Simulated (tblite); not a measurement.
Geometry relaxation of C2H9Al2ClO2 (part 1 of 4)

The run: geometry relaxation of C2H9Al2ClO2. Method and program: GFN2-xTB geometry optimisation, gas phase (tblite 0.8.0).

It belongs to a series of runs on one base structure; here: H on Al replaced by Cl.

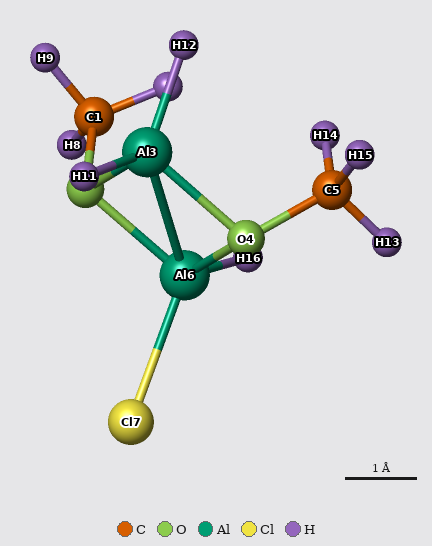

**Figure 1.** The input geometry (ball-and-stick view, seen at a tilt; atoms are numbered from 1 in the order of the input). Sticks mark near contacts. Bond lengths as drawn: Al–Al 2.49 Å, Al–Cl 2.21 Å, Al–H 1.59 to 1.61 Å, Al–O 1.85 to 1.86 Å, C–H 1.10 to 1.13 Å and C–O 1.43 Å.

## Summary

| quantity | value |
| --- | --- |
| outcome | converged |
| total energy | −651.9762 eV |
| hardware | 1 CPU thread, shared host |
| wall time | 1.4 s |
| peak memory | 0.18 GiB |

## Input file
```
{"job": {"kind": "relax", "xc": "GFN2-xTB", "basis": "xTB"}, "charge": 0, "multiplicity": 1}
C      2.097200    -0.193900    -0.136600
O      1.120000     0.139900    -1.127000
Al    -0.051000     1.396500    -0.452300
O     -1.508300     0.254300    -0.335000
C     -1.795400    -0.028400     1.038100
Al    -0.329800    -1.014900    -0.998700
Cl    -0.956100    -1.679100    -3.009700
H      2.650400    -1.094800    -0.450000
H      2.839700     0.626600    -0.065100
H      1.674600    -0.376600     0.892200
H     -0.340500     2.537300    -1.541000
H      0.389000     1.955600     0.975100
H     -2.507000    -0.880300     1.101600
H     -0.900500    -0.266900     1.661100
H     -2.316000     0.856400     1.482000
H     -0.073800    -2.223000     0.031100
```

The first line tells a small driver script what to run in tblite; the rest is the geometry in Å.

Command:
```bash
OMP_NUM_THREADS=1 python <driver script> task.json out
```

## Output
```
step      E/eV     max force
  0    -650.10043    3.977
  1    -650.53927    2.580
  2    -650.85098    1.130
  3    -650.90053    0.789
  4    -650.96249    0.466
  5    -650.99713    0.623
  6    -651.01502    0.456
  7    -651.04084    0.393
  8    -651.05846    0.328
  9    -651.07612    0.388
 10    -651.08705    0.305
 11    -651.09867    0.230
 12    -651.11092    0.290
 13    -651.12667    0.407
 14    -651.15496    0.656
 15    -651.20919    0.849
 16    -651.28421    0.770
 17    -651.34291    0.635
 18    -651.39123    0.480
 19    -651.42064    0.486
 20    -651.43228    0.484
 21    -651.44973    0.421
 22    -651.46860    0.338
 23    -651.48767    0.341
 24    -651.49784    0.314
 25    -651.51516    0.246
 26    -651.53170    0.250
 27    -651.55034    0.337
 28    -651.56695    0.352
 29    -651.58098    0.216
 30    -651.58876    0.255
 31    -651.59384    0.236
 32    -651.60067    0.254
 33    -651.61065    0.354
 34    -651.61937    0.428
 35    -651.63403    0.413
 36    -651.64610    0.333
 37    -651.66482    0.526
 38    -651.67966    0.570
 39    -651.71504    0.618
 40    -651.74987    0.634
 41    -651.76523    0.597
 42    -651.79837    0.440
 43    -651.81108    0.357
 44    -651.82188    0.312
 45    -651.83131    0.327
 46    -651.84095    0.349
 47    -651.85581    0.316
 48    -651.87427    0.341
 49    -651.89805    0.334
 50    -651.92324    0.287
 51    -651.93781    0.208
 52    -651.94047    0.157
 53    -651.94246    0.157
 54    -651.94438    0.119
 55    -651.94637    0.093
 56    -651.94791    0.089
 57    -651.95034    0.128
 58    -651.95310    0.122
 59    -651.95534    0.102
 60    -651.95715    0.083
 61    -651.95847    0.068
 62    -651.95974    0.067
 63    -651.96058    0.064
 64    -651.96123    0.056
 65    -651.96181    0.062
 66    -651.96241    0.061
 67    -651.96305    0.059
 68    -651.96399    0.087
 69    -651.96552    0.110
 70    -651.96757    0.112
 71    -651.96934    0.075
 72    -651.97034    0.074
 73    -651.97094    0.071
 74    -651.97162    0.066
 75    -651.97252    0.082
 76    -651.97335    0.065
 77    -651.97385    0.040
 78    -651.97410    0.035
 79    -651.97427    0.034
 80    -651.97448    0.031
 81    -651.97469    0.038
 82    -651.97490    0.042
 83    -651.97511    0.037
 84    -651.97534    0.039
 85    -651.97559    0.030
 86    -651.97581    0.031
 87    -651.97600    0.033
 88    -651.97613    0.027
 89    -651.97620    0.014
 90    -651.97622    0.007
```

## Trajectory as extended XYZ (Å, eV, eV/Å), 50 of the 91 frames kept, from step=0 to step=90
```
16
Properties=species:S:1:pos:R:3:forces:R:3 step=0 energy=-650.10043
C     2.0972   -0.1939   -0.1366    0.9720  -0.0470   0.3660
O     1.1200    0.1399   -1.1270   -0.2460  -0.2930   1.0510
Al   -0.0510    1.3965   -0.4523   -0.0020   2.9230  -0.1560
O    -1.5083    0.2543   -0.3350    0.8320  -0.3500   0.7320
C    -1.7954   -0.0284    1.0381   -1.0940   0.1290   0.7520
Al   -0.3298   -1.0149   -0.9987   -0.9460  -2.7520  -2.7110
Cl   -0.9561   -1.6791   -3.0097    0.5630   0.6450   1.7960
H     2.6504   -1.0948   -0.4500   -0.2810   0.1170   0.0580
H     2.8397    0.6266   -0.0651   -0.4030  -0.2040   0.0070
H     1.6746   -0.3766    0.8922    0.2260   0.1730  -0.8290
H    -0.3405    2.5373   -1.5410    0.0510  -0.6850   0.2090
H     0.3890    1.9556    0.9751   -0.0690  -0.5310  -0.2210
H    -2.5070   -0.8803    1.1016    0.4290   0.2930  -0.1110
H    -0.9005   -0.2669    1.6611   -0.4430   0.1750  -0.4320
H    -2.3160    0.8564    1.4820    0.4420  -0.4660  -0.2540
H    -0.0738   -2.2230    0.0311   -0.0310   0.8710  -0.2570
16
Properties=species:S:1:pos:R:3:forces:R:3 step=2 energy=-650.85098
C     2.1283   -0.1978   -0.1244   -0.1330  -0.0070  -0.2300
O     1.0993    0.1263   -1.0702   -0.6330  -0.0570   0.6180
Al   -0.0528    1.5095   -0.4626    0.0010  -0.2720   0.1160
O    -1.4592    0.2369   -0.2995    0.8400  -0.1350   0.1510
C    -1.8248   -0.0272    1.0628    0.2300  -0.0650  -0.2540
Al   -0.3709   -1.1252   -1.1182    0.3270   0.1990   1.0630
Cl   -0.9307   -1.6504   -2.9285   -0.3190  -0.2560  -1.0330
H     2.6418   -1.0952   -0.4490    0.1090  -0.2290  -0.0900
H     2.8290    0.6253   -0.0640    0.1710   0.2460   0.0000
H     1.6870   -0.3693    0.8570    0.1330  -0.0410   0.1500
H    -0.3395    2.5101   -1.5364   -0.1290   0.2120  -0.4730
H     0.3863    1.9317    0.9664    0.0090  -0.1210   0.0160
H    -2.4955   -0.8747    1.0974   -0.2190  -0.2530  -0.0190
H    -0.9263   -0.2580    1.6421   -0.1340   0.0000   0.1630
H    -2.3037    0.8469    1.4764   -0.1830   0.3290   0.1360
H    -0.0760   -2.1801    0.0165   -0.0720   0.4500  -0.3130
16
Properties=species:S:1:pos:R:3:forces:R:3 step=4 energy=-650.96249
C     2.1278   -0.1981   -0.1307    0.0860  -0.0120   0.1000
O     1.0697    0.1225   -1.0380   -0.2810  -0.0560   0.3680
Al   -0.0533    1.5102   -0.4599   -0.0390   0.0560  -0.0920
O    -1.4177    0.2293   -0.2898    0.4300  -0.0900   0.1440
C    -1.8223   -0.0284    1.0571   -0.1370   0.0260   0.1180
Al   -0.3639   -1.1284   -1.0945   -0.1020   0.0490  -0.3840
Cl   -0.9396   -1.6565   -2.9577    0.0110   0.0460   0.0330
H     2.6450   -1.1039   -0.4532   -0.0270   0.0160  -0.0920
H     2.8337    0.6340   -0.0648   -0.0510  -0.0070  -0.1000
H     1.6956   -0.3706    0.8599    0.2690  -0.0430   0.0630
H    -0.3450    2.5160   -1.5563   -0.0690   0.0150  -0.2440
H     0.3866    1.9242    0.9667    0.0190  -0.0710   0.0500
H    -2.5024   -0.8832    1.0955   -0.0050   0.0480  -0.0990
H    -0.9341   -0.2577    1.6490   -0.1270  -0.0320   0.2430
H    -2.3088    0.8570    1.4796    0.0110  -0.0530  -0.1220
H    -0.0789   -2.1575    0.0030    0.0110   0.1080   0.0140
16
Properties=species:S:1:pos:R:3:forces:R:3 step=6 energy=-651.01502
C     2.1343   -0.1999   -0.1297    0.0250  -0.0280   0.1190
O     1.0332    0.1149   -0.9879    0.1690  -0.0140   0.0480
Al   -0.0557    1.5268   -0.4636   -0.0250   0.0170  -0.0890
O    -1.3609    0.2170   -0.2691   -0.1290   0.0080   0.1430
C    -1.8277   -0.0290    1.0609    0.0050  -0.0240   0.1250
Al   -0.3677   -1.1387   -1.1078   -0.0900   0.2200  -0.3890
Cl   -0.9443   -1.6563   -2.9731    0.0080   0.0440   0.0250
H     2.6447   -1.1091   -0.4616   -0.0610   0.1300  -0.1160
H     2.8335    0.6405   -0.0713   -0.0810  -0.0700  -0.1660
H     1.7189   -0.3735    0.8631    0.3220  -0.0870   0.2030
H    -0.3528    2.5179   -1.5843   -0.0380  -0.0470  -0.1260
H     0.3876    1.9124    0.9686    0.0160   0.0380   0.0400
H    -2.5073   -0.8864    1.0877    0.0030   0.1260  -0.1370
H    -0.9511   -0.2583    1.6662   -0.1470  -0.0660   0.3470
H    -2.3117    0.8620    1.4747   -0.0190  -0.0740  -0.1890
H    -0.0805   -2.1314   -0.0070    0.0430  -0.1720   0.1610
16
Properties=species:S:1:pos:R:3:forces:R:3 step=7 energy=-651.04084
C     2.1379   -0.2018   -0.1251   -0.0060  -0.0300   0.0600
O     1.0211    0.1106   -0.9609    0.2620   0.0310  -0.1020
Al   -0.0579    1.5346   -0.4687    0.0030  -0.0130  -0.0020
O    -1.3373    0.2111   -0.2533   -0.2870   0.0660   0.0730
C    -1.8296   -0.0303    1.0670    0.0880  -0.0520   0.0650
Al   -0.3724   -1.1342   -1.1274    0.0380   0.1290   0.0680
Cl   -0.9468   -1.6551   -2.9815   -0.0440   0.0040  -0.1470
H     2.6424   -1.1069   -0.4703   -0.0210   0.0810  -0.1190
H     2.8306    0.6412   -0.0809   -0.0100  -0.0180  -0.1460
H     1.7427   -0.3784    0.8728    0.2920  -0.0970   0.2440
H    -0.3583    2.5176   -1.6035   -0.0220  -0.0850  -0.0630
H     0.3887    1.9080    0.9712   -0.0030   0.0860  -0.0240
H    -2.5100   -0.8836    1.0786   -0.0550   0.0570  -0.1100
H    -0.9652   -0.2611    1.6882   -0.1460  -0.0710   0.3340
H    -2.3141    0.8622    1.4652   -0.0850   0.0180  -0.1220
H    -0.0796   -2.1251   -0.0057   -0.0050  -0.1080  -0.0090
16
Properties=species:S:1:pos:R:3:forces:R:3 step=9 energy=-651.07612
C     2.1430   -0.2057   -0.1143    0.0850  -0.0070  -0.0200
O     1.0211    0.1080   -0.9348    0.1050   0.0670  -0.1270
Al   -0.0606    1.5387   -0.4754    0.0300   0.0210   0.0970
O    -1.3250    0.2087   -0.2309   -0.1460   0.0840  -0.0510
C    -1.8286   -0.0344    1.0799   -0.0420  -0.0090   0.0250
Al   -0.3756   -1.1161   -1.1473    0.0920  -0.1480   0.3470
Cl   -0.9526   -1.6529   -3.0010   -0.0160   0.0440  -0.0590
H     2.6388   -1.0991   -0.4897    0.0650  -0.0500  -0.0720
H     2.8267    0.6409   -0.1029    0.1150   0.0530  -0.0390
H     1.7935   -0.3913    0.9018    0.1870  -0.0470   0.0670
H    -0.3669    2.5118   -1.6326    0.0060  -0.1610   0.0410
H     0.3901    1.9094    0.9729   -0.0300   0.1200  -0.1210
H    -2.5174   -0.8761    1.0598   -0.1070  -0.0600  -0.0110
H    -0.9920   -0.2700    1.7401   -0.1460  -0.0330   0.1390
H    -2.3231    0.8627    1.4450   -0.1260   0.0830   0.0390
H    -0.0790   -2.1255   -0.0050   -0.0710   0.0440  -0.2560
16
Properties=species:S:1:pos:R:3:forces:R:3 step=11 energy=-651.09867
C     2.1529   -0.2084   -0.1084    0.1510   0.0270  -0.1040
O     1.0299    0.1109   -0.9277   -0.0370   0.0120   0.0560
Al   -0.0606    1.5408   -0.4742    0.0140  -0.0280   0.0540
O    -1.3289    0.2129   -0.2201    0.0750   0.0040   0.0130
C    -1.8334   -0.0366    1.0905   -0.2190   0.0570  -0.0220
Al   -0.3733   -1.1119   -1.1433   -0.0020  -0.1150   0.0510
Cl   -0.9557   -1.6469   -3.0119    0.0610   0.1230   0.1850
H     2.6408   -1.0964   -0.5067    0.0980  -0.0640  -0.0110
H     2.8318    0.6427   -0.1198    0.1520   0.0160   0.0370
H     1.8390   -0.4026    0.9237    0.0940   0.0220  -0.1690
H    -0.3716    2.4965   -1.6473    0.0120  -0.1620   0.0610
H     0.3891    1.9199    0.9665   -0.0170   0.1380  -0.0780
H    -2.5287   -0.8740    1.0473   -0.0800  -0.0420   0.0580
H    -1.0191   -0.2780    1.7822   -0.1570   0.0240  -0.0790
H    -2.3368    0.8665    1.4342   -0.0980   0.0040   0.1130
H    -0.0828   -2.1265   -0.0192   -0.0470  -0.0180  -0.1640
16
Properties=species:S:1:pos:R:3:forces:R:3 step=13 energy=-651.12667
C     2.1776   -0.2094   -0.1120    0.1170   0.0260  -0.1360
O     1.0380    0.1147   -0.9137   -0.0490  -0.0820   0.2320
Al   -0.0590    1.5437   -0.4674   -0.0130  -0.1820  -0.0450
O    -1.3276    0.2177   -0.2048    0.1560  -0.1010   0.1630
C    -1.8566   -0.0351    1.1000   -0.2030   0.0470  -0.0480
Al   -0.3703   -1.1197   -1.1318   -0.0780   0.2840  -0.2810
Cl   -0.9544   -1.6291   -3.0096    0.0710   0.1380   0.2190
H     2.6523   -1.0992   -0.5273    0.1120   0.0150   0.0060
H     2.8521    0.6469   -0.1357    0.1480  -0.0590   0.0280
H     1.8992   -0.4133    0.9326    0.0120   0.0750  -0.3090
H    -0.3759    2.4635   -1.6581   -0.0040  -0.0900   0.0010
H     0.3863    1.9443    0.9518    0.0280   0.1730   0.0730
H    -2.5497   -0.8758    1.0382   -0.0790   0.0420   0.0600
H    -1.0657   -0.2843    1.8217   -0.1540   0.0780  -0.2380
H    -2.3625    0.8727    1.4328   -0.1040  -0.0720   0.0950
H    -0.0916   -2.1287   -0.0510    0.0420  -0.2910   0.1810
16
Properties=species:S:1:pos:R:3:forces:R:3 step=15 energy=-651.20919
C     2.2643   -0.2106   -0.1381   -0.0390  -0.0530  -0.0510
O     1.0557    0.1162   -0.8428    0.1560  -0.2210   0.3720
Al   -0.0552    1.5340   -0.4504   -0.0020  -0.2540  -0.0600
O    -1.3041    0.2198   -0.1385    0.0060  -0.2310   0.4220
C    -1.9457   -0.0273    1.1234    0.0800  -0.0920  -0.0070
Al   -0.3668   -1.1103   -1.1184   -0.0060   0.7740  -0.1580
Cl   -0.9456   -1.5622   -2.9888   -0.0540   0.0670  -0.1850
H     2.7002   -1.1063   -0.5897    0.1310   0.1900  -0.0580
H     2.9305    0.6537   -0.1817    0.1010  -0.1540  -0.1260
H     2.0809   -0.4367    0.9255   -0.1450   0.1240  -0.3730
H    -0.3898    2.3550   -1.6935   -0.0430   0.0220  -0.1380
H     0.3815    2.0366    0.9164    0.0860   0.2190   0.2740
H    -2.6239   -0.8773    1.0166   -0.1610   0.1880  -0.0290
H    -1.2231   -0.2941    1.9134   -0.0680   0.1390  -0.3950
H    -2.4533    0.8853    1.4389   -0.1830  -0.1100  -0.0610
H    -0.1133   -2.1667   -0.1265    0.1410  -0.6090   0.5750
16
Properties=species:S:1:pos:R:3:forces:R:3 step=17 energy=-651.34291
C     2.4145   -0.2146   -0.1901   -0.1860  -0.0840   0.0410
O     1.1069    0.1059   -0.7069    0.4050  -0.2480   0.3550
Al   -0.0459    1.4963   -0.4172    0.1150   0.1580   0.2740
O    -1.2768    0.2109   -0.0004   -0.2170  -0.2310   0.5500
C    -2.1017   -0.0173    1.1612    0.2970  -0.1600   0.0120
Al   -0.3568   -1.0521   -1.0870    0.1850   0.1140   0.5390
Cl   -0.9313   -1.4374   -2.9569   -0.1660   0.0520  -0.5550
H     2.7961   -1.1066   -0.6988    0.0800   0.3260  -0.1630
H     3.0779    0.6536   -0.2667   -0.0970  -0.1920  -0.3590
H     2.3779   -0.4661    0.8769   -0.2970   0.0610  -0.1430
H    -0.4138    2.1617   -1.7525   -0.0460  -0.0090  -0.1410
H     0.3770    2.2191    0.8673    0.0210   0.0790   0.0920
H    -2.7645   -0.8677    0.9823   -0.1990   0.2940  -0.1820
H    -1.4980   -0.3000    2.0329    0.1900   0.0760  -0.2690
H    -2.6246    0.8978    1.4503   -0.1610  -0.1260  -0.3600
H    -0.1446   -2.2746   -0.2286    0.0770  -0.1090   0.3080
16
Properties=species:S:1:pos:R:3:forces:R:3 step=18 energy=-651.39123
C     2.4385   -0.2173   -0.1990   -0.0220  -0.0310   0.0160
O     1.1224    0.0961   -0.6664    0.1060  -0.0880   0.1680
Al   -0.0421    1.4914   -0.4061    0.1050   0.2030   0.2850
O    -1.2704    0.2012    0.0420   -0.0120  -0.0820   0.2050
C    -2.1254   -0.0188    1.1686    0.0410  -0.0630   0.0290
Al   -0.3522   -1.0342   -1.0745    0.1100  -0.2860   0.3690
Cl   -0.9323   -1.4121   -2.9631   -0.0630   0.1220  -0.2250
H     2.8163   -1.0984   -0.7232    0.0710   0.2110  -0.1900
H     3.1031    0.6483   -0.2915   -0.1220  -0.1320  -0.3440
H     2.4267   -0.4693    0.8615   -0.2330  -0.0170   0.0700
H    -0.4202    2.1265   -1.7697   -0.0080  -0.0700  -0.0090
H     0.3773    2.2549    0.8623   -0.0010   0.0400   0.0210
H    -2.7956   -0.8579    0.9713   -0.1770   0.2120  -0.1740
H    -1.5459   -0.2985    2.0472    0.2620  -0.0200  -0.0250
H    -2.6604    0.8958    1.4434   -0.1000  -0.1150  -0.3610
H    -0.1477   -2.2987   -0.2371    0.0440   0.1170   0.1640
```

Hardware: one thread of Arm Neoverse N1. The machine was shared with other jobs.
